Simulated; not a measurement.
# C5H12O: geometry at several levels

Wanted for C5H12O: geometry at several levels.

Method: the levels named in each step.

### Step 1. Starting point

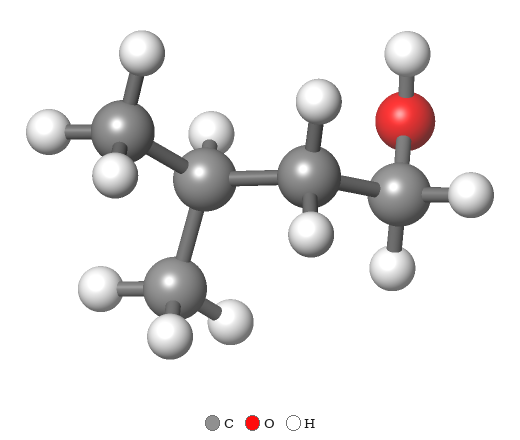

Start, viewed from a chosen angle; carbon grey, oxygen red, hydrogen white.

Structure file:

```xyz
18

C    -1.7595   -0.6609   -0.3994
C    -0.6845    0.4218   -0.3505
C    -1.3341    1.8031   -0.2974
C     0.2469    0.2316    0.8529
C     1.2196   -0.9369    0.6820
O     2.0601   -0.7930   -0.4386
H    -2.3646   -0.6373    0.5053
H    -2.4140   -0.5034   -1.2538
H    -1.3153   -1.6481   -0.4933
H    -0.0788    0.3513   -1.2605
H    -1.9778    1.9563   -1.1606
H    -0.5792    2.5869   -0.2919
H    -1.9376    1.9025    0.6030
H     0.8306    1.1462    0.9985
H    -0.3433    0.0677    1.7562
H     0.6803   -1.8717    0.5196
H     1.8213   -1.0441    1.5979
H     2.5230    0.0498   -0.3688
```

### Step 2. A rough first relaxation, PBE-D4/def2-SVP

This run stands in another session on the same molecule. It ended at:

```xyz
18

C    -1.6684   -0.6790   -0.4817
C    -0.6734    0.4806   -0.3488
C    -1.4013    1.8254   -0.2434
C     0.2906    0.2891    0.8367
C     1.1918   -0.9449    0.7451
O     1.9305   -1.0136   -0.4652
H    -2.2866   -0.7823    0.4365
H    -2.3611   -0.5134   -1.3320
H    -1.1574   -1.6464   -0.6586
H    -0.0463    0.4908   -1.2685
H    -2.0583    2.0012   -1.1199
H    -0.6879    2.6733   -0.1808
H    -2.0412    1.8619    0.6648
H     0.9355    1.1949    0.9241
H    -0.2856    0.2416    1.7895
H     0.5806   -1.8716    0.7753
H     1.8585   -0.9818    1.6426
H     2.4728   -0.2042   -0.5153
```

### Step 3. Relaxation, HF/STO-3G

Input file input.yaml:

```yaml
crystal:
  periodic: [false, false, false]
  atoms:
    - { symbol: C, position_ang: [-1.66840579, -0.6790322, -0.48172829] }
    - { symbol: C, position_ang: [-0.67335637, 0.4805507, -0.34882254] }
    - { symbol: C, position_ang: [-1.40128403, 1.82540783, -0.24336739] }
    - { symbol: C, position_ang: [0.29057848, 0.28909674, 0.83672799] }
    - { symbol: C, position_ang: [1.19183328, -0.94491063, 0.74513079] }
    - { symbol: O, position_ang: [1.93054447, -1.01360137, -0.46515334] }
    - { symbol: H, position_ang: [-2.28663118, -0.78228431, 0.43649398] }
    - { symbol: H, position_ang: [-2.36112898, -0.51335139, -1.33204722] }
    - { symbol: H, position_ang: [-1.1573698, -1.64639576, -0.65862314] }
    - { symbol: H, position_ang: [-0.04631484, 0.49080028, -1.26850063] }
    - { symbol: H, position_ang: [-2.05825245, 2.00121799, -1.11986993] }
    - { symbol: H, position_ang: [-0.68789098, 2.6733043, -0.18076452] }
    - { symbol: H, position_ang: [-2.04117299, 1.86192617, 0.6647648] }
    - { symbol: H, position_ang: [0.93551384, 1.19490598, 0.92414472] }
    - { symbol: H, position_ang: [-0.28564726, 0.24159112, 1.78949717] }
    - { symbol: H, position_ang: [0.58062434, -1.8716268, 0.77529269] }
    - { symbol: H, position_ang: [1.858543, -0.98183265, 1.64259227] }
    - { symbol: H, position_ang: [2.47277727, -0.204166, -0.51530741] }
basis:
  gaussian: { orbitals: STO-3G }
hamiltonian:
  xc: hf
relax:
  f_tol: 0.004
  max_steps: 150
```

Started as:

```console
$ dft run input.yaml --threads 4 --pin off --max-ram 10240MiB --backend cpu --events-out ev --progress --plain --runs-dir out
```

Standard output:

```text
Warning: RAYON_NUM_THREADS=4 ignored (pool sized by the plan → 4); use --threads N
The last accepted step is kept in <dir> (removed where the run ends without a failure and the disk answers)
Engine: dft, x86_64-unknown-linux-gnu
Functional definition: HF
  exchange = exact_x
  correlation = 0
648 factors; integrals over basis functions are off by at most 1.6e-5 eV
mean field evaluation 1: about -7286.5395 eV, gradient 2.4e1 eV
mean field evaluation 2: about -7286.8693 eV, gradient 2.4e1 eV
mean field evaluation 4: about -7288.9852 eV, gradient 1.4e0 eV
mean field evaluation 8: about -7288.9930 eV, gradient 9.7e-6 eV
mean field -7288.99303200 eV, -267.8655532690 hartree, gradient 4.6e-5 eV, S^2 0.000000; 0 other end points of the search recorded, 0 dependent functions left out
the calculation of the forces begins
reference -7288.99303200 eV, -267.8655532690 hartree; 25, 25 occupied and 17, 17 virtual orbitals, 648 factors
relax step   1: F+E_penalty+E_count = -7288.99303200 eV  Δ(F+E_penalty+E_count) = +0.000e0 eV  max|allowed force component| = 1.793e0 eV/Å  Δτ_max = 0.0000 Å  (27 SCF iters, accepted)
these checks for a lower state are left out or cut short: starts, cluster_reference, orbital_swaps, neighbouring_geometries, increment
648 factors; integrals over basis functions are off by at most 1.4e-5 eV
mean field evaluation 16: about -7289.1723 eV, gradient 2.3e-5 eV
mean field -7289.17234004 eV, -267.8721427178 hartree, gradient 2.3e-5 eV, S^2 0.000000; 0 other end points of the search recorded, 0 dependent functions left out
the calculation of the forces begins
reference -7289.17234004 eV, -267.8721427178 hartree; 25, 25 occupied and 17, 17 virtual orbitals, 648 factors
relax step   2: F+E_penalty+E_count = -7289.17234004 eV  Δ(F+E_penalty+E_count) = -1.793e-1 eV  max|allowed force component| = 3.411e-1 eV/Å  Δτ_max = 0.0552 Å  (22 SCF iters, accepted)
these checks for a lower state are left out or cut short: starts, cluster_reference, orbital_swaps, neighbouring_geometries, increment
648 factors; integrals over basis functions are off by at most 1.4e-5 eV
mean field -7289.17556156 eV, -267.8722611067 hartree, gradient 2.2e-5 eV, S^2 0.000000; 0 other end points of the search recorded, 0 dependent functions left out
the calculation of the forces begins
reference -7289.17556156 eV, -267.8722611067 hartree; 25, 25 occupied and 17, 17 virtual orbitals, 648 factors
relax step   3: F+E_penalty+E_count = -7289.17556156 eV  Δ(F+E_penalty+E_count) = -3.222e-3 eV  max|allowed force component| = 9.881e-2 eV/Å  Δτ_max = 0.0228 Å  (23 SCF iters, accepted)
these checks for a lower state are left out or cut short: starts, cluster_reference, orbital_swaps, neighbouring_geometries, increment
648 factors; integrals over basis functions are off by at most 1.4e-5 eV
mean field -7289.17652621 eV, -267.8722965569 hartree, gradient 2.1e-5 eV, S^2 0.000000; 0 other end points of the search recorded, 0 dependent functions left out
the calculation of the forces begins
reference -7289.17652621 eV, -267.8722965569 hartree; 25, 25 occupied and 17, 17 virtual orbitals, 648 factors
relax step   4: F+E_penalty+E_count = -7289.17652621 eV  Δ(F+E_penalty+E_count) = -9.647e-4 eV  max|allowed force component| = 7.417e-2 eV/Å  Δτ_max = 0.0379 Å  (22 SCF iters, accepted)
these checks for a lower state are left out or cut short: starts, cluster_reference, orbital_swaps, neighbouring_geometries, increment
648 factors; integrals over basis functions are off by at most 1.4e-5 eV
mean field evaluation 32: about -7288.8542 eV, gradient 2.2e-2 eV
mean field -7289.17781000 eV, -267.8723437353 hartree, gradient 2.1e-5 eV, S^2 0.000000; 0 other end points of the search recorded, 0 dependent functions left out
the calculation of the forces begins
reference -7289.17781000 eV, -267.8723437353 hartree; 25, 25 occupied and 17, 17 virtual orbitals, 648 factors
relax step   5: F+E_penalty+E_count = -7289.17781000 eV  Δ(F+E_penalty+E_count) = -1.284e-3 eV  max|allowed force component| = 6.297e-2 eV/Å  Δτ_max = 0.0695 Å  (22 SCF iters, accepted)
these checks for a lower state are left out or cut short: starts, cluster_reference, orbital_swaps, neighbouring_geometries, increment
648 factors; integrals over basis functions are off by at most 1.4e-5 eV
mean field -7289.17803925 eV, -267.8723521602 hartree, gradient 2.2e-5 eV, S^2 0.000000; 0 other end points of the search recorded, 0 dependent functions left out
the calculation of the forces begins
reference -7289.17803925 eV, -267.8723521602 hartree; 25, 25 occupied and 17, 17 virtual orbitals, 648 factors
relax step   6: F+E_penalty+E_count = -7289.17803925 eV  Δ(F+E_penalty+E_count) = -2.293e-4 eV  max|allowed force component| = 2.847e-2 eV/Å  Δτ_max = 0.0057 Å  (23 SCF iters, accepted)
these checks for a lower state are left out or cut short: starts, cluster_reference, orbital_swaps, neighbouring_geometries, increment
648 factors; integrals over basis functions are off by at most 1.4e-5 eV
mean field -7289.17813798 eV, -267.8723557883 hartree, gradient 2.2e-5 eV, S^2 0.000000; 0 other end points of the search recorded, 0 dependent functions left out
the calculation of the forces begins
reference -7289.17813798 eV, -267.8723557883 hartree; 25, 25 occupied and 17, 17 virtual orbitals, 648 factors
relax step   7: F+E_penalty+E_count = -7289.17813798 eV  Δ(F+E_penalty+E_count) = -9.873e-5 eV  max|allowed force component| = 2.440e-3 eV/Å  Δτ_max = 0.0061 Å  (23 SCF iters, accepted)
these checks for a lower state are left out or cut short: starts, cluster_reference, orbital_swaps, neighbouring_geometries, increment
648 factors; integrals over basis functions are off by at most 1.5e-5 eV
mean field -7289.17817372 eV, -267.8723571018 hartree, gradient 2.2e-5 eV, S^2 0.000000; 0 other end points of the search recorded, 0 dependent functions left out
the calculation of the forces begins
reference -7289.17817372 eV, -267.8723571018 hartree; 25, 25 occupied and 17, 17 virtual orbitals, 648 factors
relax step   8: F+E_penalty+E_count = -7289.17817372 eV  Δ(F+E_penalty+E_count) = -3.574e-5 eV  max|allowed force component| = 4.915e-3 eV/Å  Δτ_max = 0.0163 Å  (23 SCF iters, accepted)
these checks for a lower state are left out or cut short: starts, cluster_reference, orbital_swaps, neighbouring_geometries, increment
648 factors; integrals over basis functions are off by at most 1.5e-5 eV
mean field evaluation 64: about -7289.1782 eV, gradient 2.2e-5 eV
mean field -7289.17817790 eV, -267.8723572555 hartree, gradient 2.2e-5 eV, S^2 0.000000; 0 other end points of the search recorded, 0 dependent functions left out
the calculation of the forces begins
reference -7289.17817790 eV, -267.8723572555 hartree; 25, 25 occupied and 17, 17 virtual orbitals, 648 factors
relax step   9: F+E_penalty+E_count = -7289.17817790 eV  Δ(F+E_penalty+E_count) = -4.182e-6 eV  max|allowed force component| = 1.551e-3 eV/Å  Δτ_max = 0.0027 Å  (24 SCF iters, accepted)
648 factors; integrals over basis functions are off by at most 1.5e-5 eV
mean field -7289.17817790 eV, -267.8723572555 hartree, gradient 2.2e-5 eV, S^2 0.000000; 1 other end points of the search recorded, 0 dependent functions left out
the calculation of the forces begins
reference -7289.17817790 eV, -267.8723572555 hartree; 25, 25 occupied and 17, 17 virtual orbitals, 648 factors
Total energy: -7289.17817790 eV, -267.8723572555 hartree
Atom 0 at    -1.739649    -0.675727    -0.444173 Å, force    -0.000661    -0.001551     0.000706 eV/Å
Atom 1 at    -0.685987     0.451267    -0.354028 Å, force     0.000240     0.000859    -0.001173 eV/Å
Atom 2 at    -1.379684     1.830711    -0.273172 Å, force    -0.000653     0.001188     0.000418 eV/Å
Atom 3 at     0.270734     0.261303     0.852051 Å, force     0.000036    -0.000815     0.001189 eV/Å
Atom 4 at     1.226059    -0.953595     0.710539 Å, force    -0.000300    -0.000828     0.000512 eV/Å
Atom 5 at     2.024931    -0.911264    -0.479905 Å, force     0.000726     0.000366     0.000343 eV/Å
Atom 6 at    -2.342957    -0.711009     0.458241 Å, force     0.000633     0.000191    -0.000958 eV/Å
Atom 7 at    -2.401263    -0.504159    -1.287719 Å, force     0.000827     0.000095     0.000662 eV/Å
Atom 8 at    -1.268412    -1.643481    -0.579353 Å, force    -0.000520     0.001036     0.000200 eV/Å
Atom 9 at    -0.084308     0.425613    -1.263109 Å, force    -0.000248     0.000015     0.000481 eV/Å
Atom 10 at    -2.029793     1.981622    -1.129629 Å, force     0.000403    -0.000140     0.000456 eV/Å
Atom 11 at    -0.645349     2.630457    -0.258758 Å, force    -0.000438    -0.000691     0.000000 eV/Å
Atom 12 at    -1.981910     1.905864     0.627547 Å, force     0.000537    -0.000210    -0.000798 eV/Å
Atom 13 at     0.873655     1.160890     0.966456 Å, force    -0.000465    -0.000690    -0.000454 eV/Å
Atom 14 at    -0.306201     0.144341     1.767173 Å, force     0.000454     0.000103    -0.000869 eV/Å
Atom 15 at     0.649329    -1.880208     0.662902 Å, force     0.000027     0.000979     0.000057 eV/Å
Atom 16 at     1.856651    -1.010153     1.606788 Å, force    -0.000277     0.000056    -0.000225 eV/Å
Atom 17 at     2.557113    -0.080871    -0.381390 Å, force    -0.000322     0.000038    -0.000548 eV/Å
Dipole moment:    -0.011978     0.215177     0.214100 e Å
```

Run time: 2.9 s. Hardware: 4 threads of AMD EPYC 9R45 (Zen 5), shared host; peak memory 0.11 GiB.

The steps of the relaxation:

| step | E - E(step 1) (eV) | largest force component (eV/Å) |
| --- | --- | --- |
| 1 | 0.0000 | 1.7926 |
| 2 | -0.1793 | 0.3411 |
| 3 | -0.1825 | 0.0988 |
| 4 | -0.1835 | 0.0742 |
| 5 | -0.1848 | 0.0630 |
| 6 | -0.1850 | 0.0285 |
| 7 | -0.1851 | 0.0024 |
| 8 | -0.1851 | 0.0049 |
| 9 | -0.1851 | 0.0016 |

Step 1 is the start.

Before: Bond lengths (14 of 17 bonds, heavy atoms first): C1–C2 1.534 Å, C2–C3 1.533 Å, C2–C4 1.540 Å, C4–C5 1.531 Å, C5–O6 1.420 Å, C1–H7 1.112 Å, C1–H8 1.109 Å, C1–H9 1.108 Å, C2–H10 1.113 Å, C3–H11 1.109 Å, C3–H12 1.110 Å, C3–H13 1.112 Å, C4–H14 1.115 Å, C4–H15 1.114 Å. Angles (14 of 31 angles, heavy atoms first): C1–C2–C3 111.2°, C1–C2–C4 112.3°, C3–C2–C4 110.7°, C2–C4–C5 115.0°, C4–C5–O6 113.4°, C1–C2–H10 107.5°, C3–C2–H10 108.4°, C4–C2–H10 106.5°, C2–C1–H7 111.1°, C2–C1–H8 111.0°, C2–C1–H9 112.0°, C2–C3–H11 111.5°, C2–C3–H12 111.6°, C2–C3–H13 111.0°.

After: Bond lengths (14 of 17 bonds, heavy atoms first): C1–C2 1.545 Å, C2–C3 1.546 Å, C2–C4 1.551 Å, C4–C5 1.552 Å, C5–O6 1.434 Å, C1–H7 1.086 Å, C1–H8 1.086 Å, C1–H9 1.085 Å, C2–H10 1.090 Å, C3–H11 1.086 Å, C3–H12 1.086 Å, C3–H13 1.086 Å, C4–H14 1.089 Å, C4–H15 1.088 Å. Angles (14 of 31 angles, heavy atoms first): C1–C2–C3 110.4°, C1–C2–C4 112.1°, C3–C2–C4 110.2°, C2–C4–C5 113.9°, C4–C5–O6 113.3°, C1–C2–H10 108.1°, C3–C2–H10 108.2°, C4–C2–H10 107.8°, C2–C1–H7 110.7°, C2–C1–H8 110.2°, C2–C1–H9 111.2°, C2–C3–H11 110.6°, C2–C3–H12 110.8°, C2–C3–H13 110.7°.

### Step 4. Relaxation, HF/6-31G*

Changes to input.yaml since step 3:

```diff
@@ -22,3 +22,3 @@
 basis:
-  gaussian: { orbitals: STO-3G }
+  gaussian: { orbitals: "6-31G*" }
 hamiltonian:
```

Started as:

```console
$ dft run input.yaml --threads 4 --pin off --max-ram 10240MiB --backend cpu --events-out ev --progress --plain --runs-dir out
```

Standard output (excerpt; [...] marks lines left out):

```text
Warning: RAYON_NUM_THREADS=4 ignored (pool sized by the plan → 4); use --threads N
[...]
[... 1 set-up line as earlier in the session ...]
[...]
1378 factors; integrals over basis functions are off by at most 3.9e-4 eV
[...]
mean field -7378.98886611 eV, -271.1728391713 hartree, gradient 1.0e-5 eV, S^2 0.000000; 0 other end points of the search recorded, 0 dependent functions left out
[...]
reference -7378.98886611 eV, -271.1728391713 hartree; 25, 25 occupied and 89, 89 virtual orbitals, 1378 factors
relax step   1: F+E_penalty+E_count = -7378.98886611 eV  Δ(F+E_penalty+E_count) = +0.000e0 eV  max|allowed force component| = 1.437e0 eV/Å  Δτ_max = 0.0000 Å  (32 SCF iters, accepted)
[...]
relax step   5: F+E_penalty+E_count = -7379.15200103 eV  Δ(F+E_penalty+E_count) = -3.058e-4 eV  max|allowed force component| = 1.754e-2 eV/Å  Δτ_max = 0.0325 Å  (32 SCF iters, accepted)
[...]
Atom 8 at    -1.179900    -1.617388    -0.684940 Å, force    -0.000386     0.000062    -0.000057 eV/Å
Atom 9 at    -0.083046     0.506075    -1.271290 Å, force     0.001670    -0.000920     0.000082 eV/Å
Atom 10 at    -2.064606     1.985919    -1.084756 Å, force    -0.000200     0.000534     0.000697 eV/Å
Atom 11 at    -0.715098     2.650134    -0.182492 Å, force     0.000210     0.000622     0.000655 eV/Å
Atom 12 at    -2.024299     1.843377     0.663390 Å, force    -0.000165    -0.000535    -0.000579 eV/Å
Atom 13 at     0.929295     1.177323     0.890654 Å, force     0.000676    -0.000616    -0.001018 eV/Å
Atom 14 at    -0.271644     0.256449     1.751042 Å, force    -0.000275     0.000603     0.000309 eV/Å
Atom 15 at     0.594382    -1.845541     0.767823 Å, force     0.000959    -0.000438    -0.000351 eV/Å
Atom 16 at     1.833133    -0.965596     1.623855 Å, force    -0.000671    -0.000085    -0.000736 eV/Å
Atom 17 at     2.538898    -0.266532    -0.460719 Å, force    -0.000222     0.000122     0.001011 eV/Å
Dipole moment:     0.033805     0.266805     0.220699 e Å
```

Run time: 4.9 s. Hardware: 4 threads of AMD EPYC 9R45 (Zen 5), shared host; peak memory 0.27 GiB.

The steps of the relaxation:

```csv
step,energy from step 1 (eV),largest force component (eV/Å)
1,0.0000,1.4370
2,-0.1519,0.3468
3,-0.1620,0.0691
4,-0.1628,0.0368
5,-0.1631,0.0175
6,-0.1632,0.0031
```

Step 1 is the start.

Before: Bond lengths (14 of 17 bonds, heavy atoms first): C1–C2 1.534 Å, C2–C3 1.533 Å, C2–C4 1.540 Å, C4–C5 1.531 Å, C5–O6 1.420 Å, C1–H7 1.112 Å, C1–H8 1.109 Å, C1–H9 1.108 Å, C2–H10 1.113 Å, C3–H11 1.109 Å, C3–H12 1.110 Å, C3–H13 1.112 Å, C4–H14 1.115 Å, C4–H15 1.114 Å. Angles (14 of 31 angles, heavy atoms first): C1–C2–C3 111.2°, C1–C2–C4 112.3°, C3–C2–C4 110.7°, C2–C4–C5 115.0°, C4–C5–O6 113.4°, C1–C2–H10 107.5°, C3–C2–H10 108.4°, C4–C2–H10 106.5°, C2–C1–H7 111.1°, C2–C1–H8 111.0°, C2–C1–H9 112.0°, C2–C3–H11 111.5°, C2–C3–H12 111.6°, C2–C3–H13 111.0°.

After: Bond lengths (14 of 17 bonds, heavy atoms first): C1–C2 1.532 Å, C2–C3 1.532 Å, C2–C4 1.536 Å, C4–C5 1.526 Å, C5–O6 1.405 Å, C1–H7 1.088 Å, C1–H8 1.086 Å, C1–H9 1.084 Å, C2–H10 1.086 Å, C3–H11 1.086 Å, C3–H12 1.086 Å, C3–H13 1.087 Å, C4–H14 1.090 Å, C4–H15 1.090 Å. Angles (14 of 31 angles, heavy atoms first): C1–C2–C3 110.5°, C1–C2–C4 112.5°, C3–C2–C4 110.1°, C2–C4–C5 115.5°, C4–C5–O6 113.2°, C1–C2–H10 107.8°, C3–C2–H10 108.1°, C4–C2–H10 107.7°, C2–C1–H7 111.1°, C2–C1–H8 110.6°, C2–C1–H9 111.9°, C2–C3–H11 111.1°, C2–C3–H12 111.4°, C2–C3–H13 111.1°.

(Continued in part 2 of 2.)
